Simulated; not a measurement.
Molecular dynamics of COS (part 1 of 2)

The run: molecular dynamics of COS. Method and program: RKS PBE-D4/def2-SVP.

It belongs to a series of runs on one base structure; here: dynamics from the start. Figures and captions count atoms from 1; the log counts them from 0 in places.

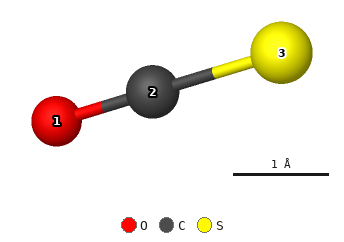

*The structure as given in the input (ball-and-stick view, seen at a tilt; atoms are numbered from 1 in the order of the input).*

Bond lengths as drawn: C–O 1.17 Å and C–S 1.57 Å.

### Summary

- outcome: finished
- mean temperature over the second half: 335 K
- trajectory: 100 steps, 100 fs
- ensemble: nvt_langevin
- temperature in the input: 400.0 K
- time step: 1.0 fs
- potential energy (last step): −13906.3106 eV
- mean-field energy (last step): −13906.2638 eV
- largest force (length of the vector) (last step): 2.068 eV/Å
- hardware: 1 thread of AMD EPYC (Zen 3), 189 GiB of memory available, shared host
- wall time: 2.5 min
- peak memory: 0.099 GiB

### Remarks

So short a trajectory is not equilibrated. The logged temperature at the start can lie below the typed one, since it is counted over all degrees of freedom.

### Input
```yaml
crystal:
  periodic: [false, false, false]
  atoms:
    - { symbol: O, position_ang: [0.935664, 0.69534, 0.590853] }
    - { symbol: C, position_ang: [0.096311, 0.070141, 0.060702] }
    - { symbol: S, position_ang: [-1.031975, -0.765481, -0.651555] }
basis:
  gaussian: { orbitals: def2-SVP }
hamiltonian:
  xc: pbe
  dispersion: d4
md:
  timestep: 1.0
  n_steps: 100
  ensemble: nvt_langevin
  temperature: 400.0
  initial_velocities: maxwell_boltzmann
  seed: 393207
  friction: 0.05
```

Command:
```bash
dft run input.yaml --threads 1 --pin off --max-ram 2048MiB --backend cpu --events-out ev --progress --plain --runs-dir out
```

### What the program printed
```
Engine: dft, x86_64-unknown-linux-gnu
Functional definition: PBE
  parameter kappa = 0.804
  parameter beta = 0.06672455060314922
  exchange = pbe_x(kappa = kappa, mu = beta*pi^2/3)
  correlation = pbe_c(beta = beta)
506 factors; their error is unknown
mean field evaluation 1: about -13901.8074 eV, gradient 4.6e1 eV
mean field evaluation 2: about -13862.3840 eV, gradient 1.3e2 eV
mean field evaluation 4: about -13905.3129 eV, gradient 1.9e1 eV
mean field evaluation 8: about -13906.3245 eV, gradient 1.3e-1 eV
mean field evaluation 16: about -13906.2967 eV, gradient 2.0e-5 eV
mean field -13906.29674960 eV, -511.0469795213 hartree, gradient 2.0e-5 eV, S^2 0.000000; 0 other end points of the search recorded, 0 dependent functions left out
the calculation of the forces begins
reference -13906.29676337 eV, -511.0469800275 hartree; 15, 15 occupied and 31, 31 virtual orbitals, 506 factors
md step     0: t =     0.00 fs  T =   266.7 K  F+E_penalty+E_count = -13906.34380303 eV  E_kin = 0.103408 eV  (25 SCF iters)
these checks for a lower state are left out or cut short: starts, cluster_reference, orbital_swaps, neighbouring_geometries, increment
506 factors; their error is unknown
mean field -13906.29582457 eV, -511.0469455270 hartree, gradient 2.2e-5 eV, S^2 0.000000; 0 other end points of the search recorded, 0 dependent functions left out
the calculation of the forces begins
reference -13906.29583834 eV, -511.0469460331 hartree; 15, 15 occupied and 31, 31 virtual orbitals, 506 factors
md step     1: t =     1.00 fs  T =   222.1 K  F+E_penalty+E_count = -13906.34290117 eV  E_kin = 0.086141 eV  (25 SCF iters)
[... from here on the SCF iterations and repeated set-up lines of each step are left out, up to the last step ...]
md step     2: t =     2.00 fs  T =   209.4 K  F+E_penalty+E_count = -13906.34144274 eV  E_kin = 0.081214 eV  (26 SCF iters)
md step     3: t =     3.00 fs  T =   203.2 K  F+E_penalty+E_count = -13906.33945017 eV  E_kin = 0.078810 eV  (26 SCF iters)
md step     4: t =     4.00 fs  T =   180.2 K  F+E_penalty+E_count = -13906.33715020 eV  E_kin = 0.069874 eV  (26 SCF iters)
md step     5: t =     5.00 fs  T =   148.8 K  F+E_penalty+E_count = -13906.33492985 eV  E_kin = 0.057703 eV  (26 SCF iters)
md step     6: t =     6.00 fs  T =   101.1 K  F+E_penalty+E_count = -13906.33319180 eV  E_kin = 0.039205 eV  (26 SCF iters)
md step     7: t =     7.00 fs  T =   122.6 K  F+E_penalty+E_count = -13906.33103026 eV  E_kin = 0.047552 eV  (26 SCF iters)
md step     8: t =     8.00 fs  T =   126.5 K  F+E_penalty+E_count = -13906.32786227 eV  E_kin = 0.049036 eV  (26 SCF iters)
md step     9: t =     9.00 fs  T =   195.6 K  F+E_penalty+E_count = -13906.32451192 eV  E_kin = 0.075842 eV  (26 SCF iters)
md step    10: t =    10.00 fs  T =   146.0 K  F+E_penalty+E_count = -13906.31989105 eV  E_kin = 0.056606 eV  (25 SCF iters)
md step    11: t =    11.00 fs  T =   187.4 K  F+E_penalty+E_count = -13906.31411632 eV  E_kin = 0.072655 eV  (26 SCF iters)
md step    12: t =    12.00 fs  T =   154.1 K  F+E_penalty+E_count = -13906.30941834 eV  E_kin = 0.059774 eV  (26 SCF iters)
md step    13: t =    13.00 fs  T =   173.1 K  F+E_penalty+E_count = -13906.30626780 eV  E_kin = 0.067112 eV  (20 SCF iters)
md step    14: t =    14.00 fs  T =   200.2 K  F+E_penalty+E_count = -13906.30206470 eV  E_kin = 0.077633 eV  (27 SCF iters)
md step    15: t =    15.00 fs  T =   211.7 K  F+E_penalty+E_count = -13906.29606496 eV  E_kin = 0.082086 eV  (26 SCF iters)
md step    16: t =    16.00 fs  T =   101.9 K  F+E_penalty+E_count = -13906.29598625 eV  E_kin = 0.039499 eV  (25 SCF iters)
md step    17: t =    17.00 fs  T =   130.1 K  F+E_penalty+E_count = -13906.30180790 eV  E_kin = 0.050459 eV  (25 SCF iters)
md step    18: t =    18.00 fs  T =   126.2 K  F+E_penalty+E_count = -13906.30904045 eV  E_kin = 0.048952 eV  (27 SCF iters)
md step    19: t =    19.00 fs  T =   213.3 K  F+E_penalty+E_count = -13906.31817595 eV  E_kin = 0.082695 eV  (27 SCF iters)
md step    20: t =    20.00 fs  T =   260.7 K  F+E_penalty+E_count = -13906.32612776 eV  E_kin = 0.101097 eV  (26 SCF iters)
md step    21: t =    21.00 fs  T =   242.5 K  F+E_penalty+E_count = -13906.33005994 eV  E_kin = 0.094026 eV  (26 SCF iters)
md step    22: t =    22.00 fs  T =   323.6 K  F+E_penalty+E_count = -13906.33177560 eV  E_kin = 0.125480 eV  (26 SCF iters)
md step    23: t =    23.00 fs  T =   301.7 K  F+E_penalty+E_count = -13906.33527759 eV  E_kin = 0.116994 eV  (26 SCF iters)
md step    24: t =    24.00 fs  T =   231.8 K  F+E_penalty+E_count = -13906.33754241 eV  E_kin = 0.089888 eV  (26 SCF iters)
md step    25: t =    25.00 fs  T =   157.4 K  F+E_penalty+E_count = -13906.33232191 eV  E_kin = 0.061049 eV  (26 SCF iters)
md step    26: t =    26.00 fs  T =   194.4 K  F+E_penalty+E_count = -13906.31843424 eV  E_kin = 0.075387 eV  (26 SCF iters)
md step    27: t =    27.00 fs  T =    74.0 K  F+E_penalty+E_count = -13906.30278493 eV  E_kin = 0.028700 eV  (26 SCF iters)
md step    28: t =    28.00 fs  T =    83.1 K  F+E_penalty+E_count = -13906.29555758 eV  E_kin = 0.032219 eV  (25 SCF iters)
md step    29: t =    29.00 fs  T =    67.0 K  F+E_penalty+E_count = -13906.29220957 eV  E_kin = 0.025996 eV  (27 SCF iters)
md step    30: t =    30.00 fs  T =    74.2 K  F+E_penalty+E_count = -13906.28951235 eV  E_kin = 0.028769 eV  (20 SCF iters)
md step    31: t =    31.00 fs  T =    72.3 K  F+E_penalty+E_count = -13906.28941821 eV  E_kin = 0.028040 eV  (20 SCF iters)
md step    32: t =    32.00 fs  T =    82.5 K  F+E_penalty+E_count = -13906.29644840 eV  E_kin = 0.032004 eV  (26 SCF iters)
md step    33: t =    33.00 fs  T =    77.7 K  F+E_penalty+E_count = -13906.30433476 eV  E_kin = 0.030137 eV  (26 SCF iters)
md step    34: t =    34.00 fs  T =    96.7 K  F+E_penalty+E_count = -13906.30751805 eV  E_kin = 0.037514 eV  (26 SCF iters)
md step    35: t =    35.00 fs  T =   103.8 K  F+E_penalty+E_count = -13906.30581285 eV  E_kin = 0.040245 eV  (26 SCF iters)
md step    36: t =    36.00 fs  T =   123.5 K  F+E_penalty+E_count = -13906.30126604 eV  E_kin = 0.047887 eV  (26 SCF iters)
md step    37: t =    37.00 fs  T =   140.5 K  F+E_penalty+E_count = -13906.29543931 eV  E_kin = 0.054494 eV  (26 SCF iters)
md step    38: t =    38.00 fs  T =   228.2 K  F+E_penalty+E_count = -13906.28950049 eV  E_kin = 0.088495 eV  (26 SCF iters)
md step    39: t =    39.00 fs  T =   407.4 K  F+E_penalty+E_count = -13906.28403005 eV  E_kin = 0.157971 eV  (26 SCF iters)
md step    40: t =    40.00 fs  T =   497.3 K  F+E_penalty+E_count = -13906.28037613 eV  E_kin = 0.192855 eV  (26 SCF iters)
md step    41: t =    41.00 fs  T =   521.8 K  F+E_penalty+E_count = -13906.27752172 eV  E_kin = 0.202325 eV  (27 SCF iters)
md step    42: t =    42.00 fs  T =   397.5 K  F+E_penalty+E_count = -13906.27620480 eV  E_kin = 0.154147 eV  (26 SCF iters)
md step    43: t =    43.00 fs  T =   249.5 K  F+E_penalty+E_count = -13906.27932843 eV  E_kin = 0.096766 eV  (25 SCF iters)
md step    44: t =    44.00 fs  T =   346.2 K  F+E_penalty+E_count = -13906.28203780 eV  E_kin = 0.134242 eV  (26 SCF iters)
md step    45: t =    45.00 fs  T =   405.3 K  F+E_penalty+E_count = -13906.28427602 eV  E_kin = 0.157180 eV  (26 SCF iters)
md step    46: t =    46.00 fs  T =   444.0 K  F+E_penalty+E_count = -13906.28782761 eV  E_kin = 0.172192 eV  (26 SCF iters)
md step    47: t =    47.00 fs  T =   488.7 K  F+E_penalty+E_count = -13906.29007428 eV  E_kin = 0.189499 eV  (25 SCF iters)
md step    48: t =    48.00 fs  T =   496.0 K  F+E_penalty+E_count = -13906.29030474 eV  E_kin = 0.192336 eV  (26 SCF iters)
md step    49: t =    49.00 fs  T =   487.9 K  F+E_penalty+E_count = -13906.29223406 eV  E_kin = 0.189198 eV  (26 SCF iters)
md step    50: t =    50.00 fs  T =   279.5 K  F+E_penalty+E_count = -13906.29268351 eV  E_kin = 0.108401 eV  (26 SCF iters)
md step    51: t =    51.00 fs  T =   267.1 K  F+E_penalty+E_count = -13906.28886058 eV  E_kin = 0.103572 eV  (26 SCF iters)
md step    52: t =    52.00 fs  T =   545.6 K  F+E_penalty+E_count = -13906.28828391 eV  E_kin = 0.211564 eV  (26 SCF iters)
md step    53: t =    53.00 fs  T =   471.1 K  F+E_penalty+E_count = -13906.28918541 eV  E_kin = 0.182678 eV  (26 SCF iters)
md step    54: t =    54.00 fs  T =   314.6 K  F+E_penalty+E_count = -13906.29149501 eV  E_kin = 0.122003 eV  (26 SCF iters)
md step    55: t =    55.00 fs  T =   279.5 K  F+E_penalty+E_count = -13906.29676633 eV  E_kin = 0.108394 eV  (26 SCF iters)
md step    56: t =    56.00 fs  T =   351.1 K  F+E_penalty+E_count = -13906.30319301 eV  E_kin = 0.136165 eV  (25 SCF iters)
md step    57: t =    57.00 fs  T =   253.1 K  F+E_penalty+E_count = -13906.30462642 eV  E_kin = 0.098149 eV  (26 SCF iters)
md step    58: t =    58.00 fs  T =   364.6 K  F+E_penalty+E_count = -13906.30044915 eV  E_kin = 0.141385 eV  (25 SCF iters)
md step    59: t =    59.00 fs  T =   366.8 K  F+E_penalty+E_count = -13906.29855310 eV  E_kin = 0.142247 eV  (26 SCF iters)
md step    60: t =    60.00 fs  T =   331.3 K  F+E_penalty+E_count = -13906.30481440 eV  E_kin = 0.128489 eV  (27 SCF iters)
md step    61: t =    61.00 fs  T =   262.8 K  F+E_penalty+E_count = -13906.31272301 eV  E_kin = 0.101901 eV  (26 SCF iters)
md step    62: t =    62.00 fs  T =   294.0 K  F+E_penalty+E_count = -13906.31770783 eV  E_kin = 0.114003 eV  (26 SCF iters)
md step    63: t =    63.00 fs  T =   339.2 K  F+E_penalty+E_count = -13906.32066058 eV  E_kin = 0.131517 eV  (26 SCF iters)
md step    64: t =    64.00 fs  T =   442.1 K  F+E_penalty+E_count = -13906.32205391 eV  E_kin = 0.171452 eV  (26 SCF iters)
md step    65: t =    65.00 fs  T =   478.9 K  F+E_penalty+E_count = -13906.32443359 eV  E_kin = 0.185714 eV  (27 SCF iters)
md step    66: t =    66.00 fs  T =   544.2 K  F+E_penalty+E_count = -13906.32737906 eV  E_kin = 0.211037 eV  (27 SCF iters)
md step    67: t =    67.00 fs  T =   572.3 K  F+E_penalty+E_count = -13906.32961373 eV  E_kin = 0.221940 eV  (26 SCF iters)
md step    68: t =    68.00 fs  T =   573.7 K  F+E_penalty+E_count = -13906.33088217 eV  E_kin = 0.222454 eV  (27 SCF iters)
md step    69: t =    69.00 fs  T =   605.4 K  F+E_penalty+E_count = -13906.33158205 eV  E_kin = 0.234747 eV  (26 SCF iters)
md step    70: t =    70.00 fs  T =   551.2 K  F+E_penalty+E_count = -13906.33103309 eV  E_kin = 0.213749 eV  (26 SCF iters)
md step    71: t =    71.00 fs  T =   513.6 K  F+E_penalty+E_count = -13906.33087006 eV  E_kin = 0.199157 eV  (26 SCF iters)
md step    72: t =    72.00 fs  T =   469.1 K  F+E_penalty+E_count = -13906.33235204 eV  E_kin = 0.181889 eV  (26 SCF iters)
md step    73: t =    73.00 fs  T =   341.1 K  F+E_penalty+E_count = -13906.33176841 eV  E_kin = 0.132270 eV  (26 SCF iters)
md step    74: t =    74.00 fs  T =   329.1 K  F+E_penalty+E_count = -13906.33012627 eV  E_kin = 0.127631 eV  (26 SCF iters)
md step    75: t =    75.00 fs  T =   331.5 K  F+E_penalty+E_count = -13906.33047703 eV  E_kin = 0.128561 eV  (26 SCF iters)
md step    76: t =    76.00 fs  T =   340.0 K  F+E_penalty+E_count = -13906.33280063 eV  E_kin = 0.131827 eV  (25 SCF iters)
md step    77: t =    77.00 fs  T =   272.9 K  F+E_penalty+E_count = -13906.33467724 eV  E_kin = 0.105837 eV  (26 SCF iters)
md step    78: t =    78.00 fs  T =   281.7 K  F+E_penalty+E_count = -13906.33488847 eV  E_kin = 0.109257 eV  (26 SCF iters)
md step    79: t =    79.00 fs  T =   245.1 K  F+E_penalty+E_count = -13906.33337987 eV  E_kin = 0.095043 eV  (26 SCF iters)
md step    80: t =    80.00 fs  T =   333.3 K  F+E_penalty+E_count = -13906.33265376 eV  E_kin = 0.129237 eV  (26 SCF iters)
md step    81: t =    81.00 fs  T =   247.0 K  F+E_penalty+E_count = -13906.33097415 eV  E_kin = 0.095768 eV  (26 SCF iters)
md step    82: t =    82.00 fs  T =   242.8 K  F+E_penalty+E_count = -13906.32510068 eV  E_kin = 0.094151 eV  (26 SCF iters)
md step    83: t =    83.00 fs  T =   305.5 K  F+E_penalty+E_count = -13906.31638527 eV  E_kin = 0.118455 eV  (26 SCF iters)
md step    84: t =    84.00 fs  T =   290.5 K  F+E_penalty+E_count = -13906.30772200 eV  E_kin = 0.112665 eV  (26 SCF iters)
md step    85: t =    85.00 fs  T =   280.5 K  F+E_penalty+E_count = -13906.30088473 eV  E_kin = 0.108770 eV  (26 SCF iters)
md step    86: t =    86.00 fs  T =   226.5 K  F+E_penalty+E_count = -13906.29448516 eV  E_kin = 0.087817 eV  (26 SCF iters)
md step    87: t =    87.00 fs  T =   235.9 K  F+E_penalty+E_count = -13906.29049986 eV  E_kin = 0.091482 eV  (20 SCF iters)
md step    88: t =    88.00 fs  T =   178.6 K  F+E_penalty+E_count = -13906.29160999 eV  E_kin = 0.069250 eV  (26 SCF iters)
md step    89: t =    89.00 fs  T =   107.9 K  F+E_penalty+E_count = -13906.29502133 eV  E_kin = 0.041850 eV  (20 SCF iters)
md step    90: t =    90.00 fs  T =   123.8 K  F+E_penalty+E_count = -13906.30039553 eV  E_kin = 0.048003 eV  (27 SCF iters)
md step    91: t =    91.00 fs  T =    94.3 K  F+E_penalty+E_count = -13906.30671019 eV  E_kin = 0.036553 eV  (27 SCF iters)
md step    92: t =    92.00 fs  T =   144.8 K  F+E_penalty+E_count = -13906.31162357 eV  E_kin = 0.056148 eV  (27 SCF iters)
md step    93: t =    93.00 fs  T =   179.6 K  F+E_penalty+E_count = -13906.31694148 eV  E_kin = 0.069643 eV  (27 SCF iters)
md step    94: t =    94.00 fs  T =   204.8 K  F+E_penalty+E_count = -13906.32457877 eV  E_kin = 0.079408 eV  (26 SCF iters)
md step    95: t =    95.00 fs  T =   283.5 K  F+E_penalty+E_count = -13906.33084957 eV  E_kin = 0.109920 eV  (26 SCF iters)
md step    96: t =    96.00 fs  T =   417.8 K  F+E_penalty+E_count = -13906.33318691 eV  E_kin = 0.162032 eV  (26 SCF iters)
md step    97: t =    97.00 fs  T =   414.9 K  F+E_penalty+E_count = -13906.33400843 eV  E_kin = 0.160889 eV  (26 SCF iters)
md step    98: t =    98.00 fs  T =   327.8 K  F+E_penalty+E_count = -13906.33218665 eV  E_kin = 0.127104 eV  (26 SCF iters)
md step    99: t =    99.00 fs  T =   422.1 K  F+E_penalty+E_count = -13906.32428756 eV  E_kin = 0.163695 eV  (25 SCF iters)
these checks for a lower state are left out or cut short: starts, cluster_reference, orbital_swaps, neighbouring_geometries, increment
506 factors; their error is unknown
mean field -13906.26376362 eV, -511.0457673089 hartree, gradient 2.3e-5 eV, S^2 0.000000; 0 other end points of the search recorded, 0 dependent functions left out
the calculation of the forces begins
reference -13906.26377747 eV, -511.0457678178 hartree; 15, 15 occupied and 31, 31 virtual orbitals, 506 factors
506 factors; their error is unknown
mean field evaluation 704: about -13906.2638 eV, gradient 2.1e-4 eV
mean field -13906.26376362 eV, -511.0457673089 hartree, gradient 2.3e-5 eV, S^2 0.000000; 1 other end points of the search recorded, 0 dependent functions left out
the calculation of the forces begins
reference -13906.26377747 eV, -511.0457678178 hartree; 15, 15 occupied and 31, 31 virtual orbitals, 506 factors
md step   100: t =   100.00 fs  T =   398.9 K  F+E_penalty+E_count = -13906.31060229 eV  E_kin = 0.154704 eV  (27 SCF iters)
```

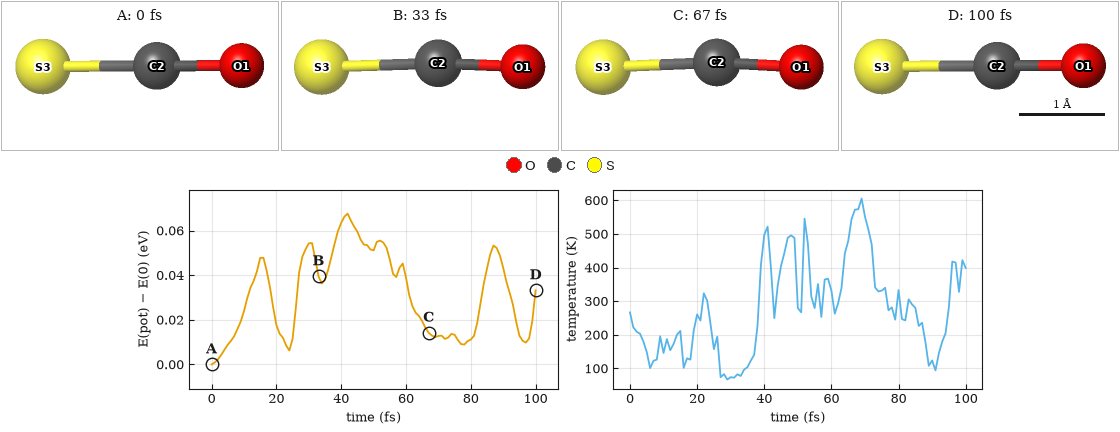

*Frames of the molecular dynamics (ball-and-stick, seen at a tilt) above the curves, on which the letters mark them.*

The trajectory kept here has 101 frames over 100 fs. The temperature starts at 267 K, ranges from 67 to 605 K and averages 335 K over the second half. The potential energy ends 0.033 eV above its first value. After an unweighted best fit of the last frame on the first, the root-mean-square displacement is 0.02 Å.

```
Total energy: -13906.31061613 eV, -511.0474891071 hartree
Atom 0 at     1.006417     0.845333     0.598747 Å, force    -1.375573    -1.067623    -1.115989 eV/Å
Atom 1 at     0.210949     0.221239    -0.037453 Å, force     0.699264     0.524420     0.592282 eV/Å
Atom 2 at    -0.851713    -0.618636    -0.878955 Å, force     0.676309     0.543203     0.523706 eV/Å
Dipole moment:    -0.092623    -0.072529    -0.074269 e Å
```
